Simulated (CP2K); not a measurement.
# CH5NOSe (SMILES NC(O)[SeH]): GFN1-xTB

Aim: the energy difference between two shapes of CH5NOSe at GFN1-xTB, from 2 runs. 

The calculation is run with CP2K 2026.2.

## Step 1: The system as given

CH5NOSe has 9 atoms, charge 0, and is taken as a singlet. As SMILES, `NC(O)[SeH]`. Geometry: a GFN2-xTB relaxation, a rough one for these elements and not checked as a minimum. This is one conformer, not always the lowest.

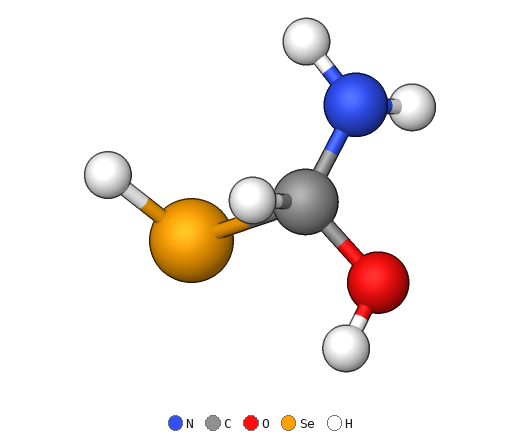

The structure, seen from a chosen angle (nitrogen blue, carbon grey, oxygen red, selenium orange, hydrogen white).

## Step 2: Energy and forces at GFN1-xTB

mol.inp

```
&GLOBAL
  PROJECT_NAME mol
  RUN_TYPE ENERGY_FORCE
  PRINT_LEVEL MEDIUM
&END GLOBAL

&FORCE_EVAL
  METHOD Quickstep
  &DFT
    &QS
      METHOD XTB
      EPS_DEFAULT 1.0E-10
      &XTB
        GFN_TYPE TBLITE
        &TBLITE
          METHOD GFN1
        &END TBLITE
        CHECK_ATOMIC_CHARGES F
      &END XTB
    &END QS
    &POISSON
      PERIODIC NONE
      POISSON_SOLVER ANALYTIC
    &END POISSON
    &SCF
      SCF_GUESS ATOMIC
      EPS_SCF 1.0E-07
      MAX_SCF 150
      ADDED_MOS 2
      &DIAGONALIZATION
        ALGORITHM STANDARD
      &END DIAGONALIZATION
      &MIXING
        METHOD DIRECT_P_MIXING
        ALPHA 0.4
      &END MIXING
      &SMEAR ON
        METHOD FERMI_DIRAC
        ELECTRONIC_TEMPERATURE [K] 300
      &END SMEAR
    &END SCF
    &PRINT
      &MOMENTS
        PERIODIC F
        REFERENCE COM
        MAX_MOMENT 1
      &END MOMENTS
      &MO ON
        ENERGIES T
        OCCUPATION_NUMBERS T
        NDIGITS 6
        &EACH
          QS_SCF 0
        &END EACH
        ADD_LAST NUMERIC
      &END MO
      &HIRSHFELD OFF
      &END HIRSHFELD
    &END PRINT
  &END DFT
  ! structure
  &SUBSYS
    ! vacuum box
    &CELL
      ABC 12.5 13.7 13.6
      PERIODIC NONE
    &END CELL
    &COORD
      N      0.384770     0.828340    -0.934560
      C      0.344590    -0.139710     0.050890
      O      0.727130    -1.342830    -0.455760
      Se    -1.650650    -0.458570     0.863900
      H      0.000430     0.509740    -1.814190
      H      0.029130     1.730960    -0.659600
      H      0.882530     0.175750     0.950860
      H      0.870720    -1.979740     0.253440
      H     -1.588650     0.676060     1.745010
    &END COORD
    &TOPOLOGY
      &CENTER_COORDINATES
      &END CENTER_COORDINATES
    &END TOPOLOGY
  &END SUBSYS
  &PRINT
    &FORCES ON
    &END FORCES
  &END PRINT
&END FORCE_EVAL
```

Started as:

```
$ OMP_NUM_THREADS=1 cp2k.psmp -i mol.inp > mol.out 2>&1
```

Standard output (excerpt; [...] marks lines left out):

```text
CP2K| version string:                                       CP2K version 2026.2
[...]
 GLOBAL| Method name                                                        CP2K
[...]
 GLOBAL| Run type                                                   ENERGY_FORCE
[...]
                             - Atoms:                                          9
[...]
                             - Spherical basis functions:                     31
[...]
 Number of electrons:                                                         26
[...]
  *** SCF run converged in    14 steps ***
[...]
  Fermi energy:                                                -0.24127066471097
[...]
 TB_DIPOLE| Moment [Debye]          0.01474630       0.66863389       0.91193217
 TB_DIPOLE| Derivative [a.u.]       0.00000000       0.00000000       0.00000000
[...]
 ENERGY| Total FORCE_EVAL ( QS ) energy [hartree]            -16.044445713532223
 FORCES| Atomic forces [hartree/bohr]
 FORCES|   Atom     x               y               z               |f|
 FORCES|      1  5.56501765E-03  1.34323971E-02 -1.64170534E-02   2.19298507E-02
 FORCES|      2 -3.95530528E-02 -2.84805665E-03  3.13683686E-02   5.05621396E-02
 FORCES|      3  9.35122626E-03 -1.25410546E-02 -6.64936957E-03   1.69981646E-02
 FORCES|      4  2.43488343E-02  9.40813276E-04 -1.61266170E-02   2.92201752E-02
 FORCES|      5 -1.87612380E-03 -4.97682654E-04  2.90839082E-03   3.49660775E-03
 FORCES|      6 -2.44441773E-03 -2.02236116E-03  1.24020814E-03   3.40635274E-03
 FORCES|      7  5.44628098E-03 -6.21757477E-04 -5.72288308E-04   5.51144924E-03
 FORCES|      8 -1.05473355E-03 -7.66330219E-04  3.27417601E-04   1.34421991E-03
 FORCES|      9  2.16968735E-04  4.92403242E-03  3.92094303E-03   6.29817156E-03
 FORCES| Sum     1.13000971E-16 -3.19189120E-16 -1.84748050E-16
 FORCES| Total atomic force                                       3.85723678E-16
[...]
```

It took 0.28 s on 1 thread of Arm Neoverse V1, shared host.

## Step 3: The distorted shape, same level

gas.inp

```
&FORCE_EVAL
   METHOD Quickstep
   &DFT
      CHARGE 0
      MULTIPLICITY 1
      &QS
         METHOD XTB
         EPS_DEFAULT 1.0E-10
         &XTB
            GFN_TYPE TBLITE
            &TBLITE
               METHOD GFN1
            &END TBLITE
            CHECK_ATOMIC_CHARGES F
         &END XTB
      &END QS
      &POISSON
         PERIODIC NONE
         POISSON_SOLVER ANALYTIC
      &END POISSON
      &SCF
         SCF_GUESS ATOMIC
         EPS_SCF 1.0E-07
         MAX_SCF 150
         ADDED_MOS 2
         &DIAGONALIZATION
            ALGORITHM STANDARD
         &END DIAGONALIZATION
         &MIXING
            METHOD DIRECT_P_MIXING
            ALPHA 0.4
         &END MIXING
         &SMEAR ON
            METHOD FERMI_DIRAC
            ELECTRONIC_TEMPERATURE [K] 300
         &END SMEAR
      &END SCF
      &PRINT
         &MOMENTS
            PERIODIC F
            REFERENCE COM
            MAX_MOMENT 1
         &END MOMENTS
         &MO ON
            ENERGIES T
            OCCUPATION_NUMBERS T
            NDIGITS 6
            &EACH
               QS_SCF 0
            &END EACH
            ADD_LAST NUMERIC
         &END MO
         &HIRSHFELD OFF
         &END HIRSHFELD
      &END PRINT
   &END DFT
   &SUBSYS
      &CELL
         ABC [angstrom] 12.5 13.7 13.5
         PERIODIC NONE
      &END CELL
      &COORD
         N      0.380014     0.799999    -0.942613
         C      0.295726    -0.094962     0.044218
         O      0.732147    -1.318230    -0.483487
         Se    -1.656450    -0.484323     0.861587
         H      0.019858     0.522615    -1.806994
         H      0.027923     1.759088    -0.620322
         H      0.864453     0.182714     0.969823
         H      0.884381    -1.988672     0.244270
         H     -1.582279     0.681941     1.715983
      &END COORD
      &TOPOLOGY
         &CENTER_COORDINATES
         &END CENTER_COORDINATES
      &END TOPOLOGY
   &END SUBSYS
   &PRINT
      &FORCES ON
      &END FORCES
   &END PRINT
&END FORCE_EVAL
&GLOBAL
   PROJECT_NAME gas
   RUN_TYPE ENERGY_FORCE
   PRINT_LEVEL MEDIUM
&END GLOBAL
```

Started as:

```
$ OMP_NUM_THREADS=1 cp2k.psmp -i gas.inp -o gas.out
```

Standard output (excerpt; [...] marks lines left out):

```text
CP2K| version string:                                       CP2K version 2026.2
[...]
 GLOBAL| Method name                                                        CP2K
[...]
 GLOBAL| Run type                                                   ENERGY_FORCE
[...]
                             - Atoms:                                          9
[...]
                             - Spherical basis functions:                     31
[...]
 Number of electrons:                                                         26
[...]
  *** SCF run converged in    13 steps ***
[...]
  Fermi energy:                                                -0.23922785114619
[...]
 TB_DIPOLE| Moment [Debye]         -0.14986424       0.92195198       0.90869952
 TB_DIPOLE| Derivative [a.u.]       0.00000000       0.00000000       0.00000000
[...]
 ENERGY| Total FORCE_EVAL ( QS ) energy [hartree]            -16.036598583524764
 FORCES| Atomic forces [hartree/bohr]
 FORCES|   Atom     x               y               z               |f|
 FORCES|      1  1.55346473E-03  9.51694691E-02  7.76441106E-03   9.54983098E-02
 FORCES|      2 -1.49562365E-02 -5.74533447E-02  5.36655231E-02   8.00285211E-02
 FORCES|      3  5.42456946E-03 -1.95008470E-02  2.54325356E-02   3.25041974E-02
 FORCES|      4  2.24769311E-02  6.55645121E-03 -1.37663331E-02   2.71608434E-02
 FORCES|      5 -1.47274849E-02 -1.04086131E-02 -2.40341834E-02   3.00479618E-02
 FORCES|      6  1.15488880E-02 -3.55777638E-02 -1.74878643E-02   4.12913973E-02
 FORCES|      7 -3.58420469E-03 -2.32802711E-04 -1.30707294E-02   1.35552457E-02
 FORCES|      8 -6.27915341E-03  2.00204128E-02 -2.05545420E-02   2.93723321E-02
 FORCES|      9 -1.45677384E-03  1.42703813E-03  2.05118245E-03   2.89239992E-03
 FORCES| Sum     1.75857592E-16 -1.73255507E-16 -6.24500451E-17
 FORCES| Total atomic force                                       2.54643617E-16
[...]
```

Wall time 0.28 s (1 thread of Arm Neoverse V1, shared host).

## Step 4: What came out

At GFN1-xTB:

| quantity | value |
| --- | --- |
| first shape: total energy | -16.04445 Eh |
| first shape: dipole moment (from atomic charges alone) | 1.13 D |
| first shape: HOMO energy | -9.79 eV |
| first shape: LUMO energy | -5.67 eV |
| first shape: HOMO–LUMO gap | 4.12 eV |
| first shape: largest force on an atom | 2.600 eV/Å |
| distorted shape: total energy | -16.03660 Eh |
| distorted shape: dipole moment (from atomic charges alone) | 1.30 D |
| distorted shape: HOMO energy | -9.86 eV |
| distorted shape: LUMO energy | -5.61 eV |
| distorted shape: HOMO–LUMO gap | 4.25 eV |
| distorted shape: largest force on an atom | 4.911 eV/Å |
| energy change with the atoms displaced | 0.214 eV |

**Reading.** With the atoms displaced the energy rises by 0.21 eV (4.9 kcal/mol). The first shape isn't relaxed at this level, so the change isn't measured from a minimum. The largest force (first shape) is 2.60 eV/Å: the shape isn't a stationary point for this species at this level. The dipole (first shape) comes from point charges on the atoms alone, without atomic dipoles, so it is partial. The dipole (distorted shape) comes from point charges on the atoms alone, without atomic dipoles, so it is partial.
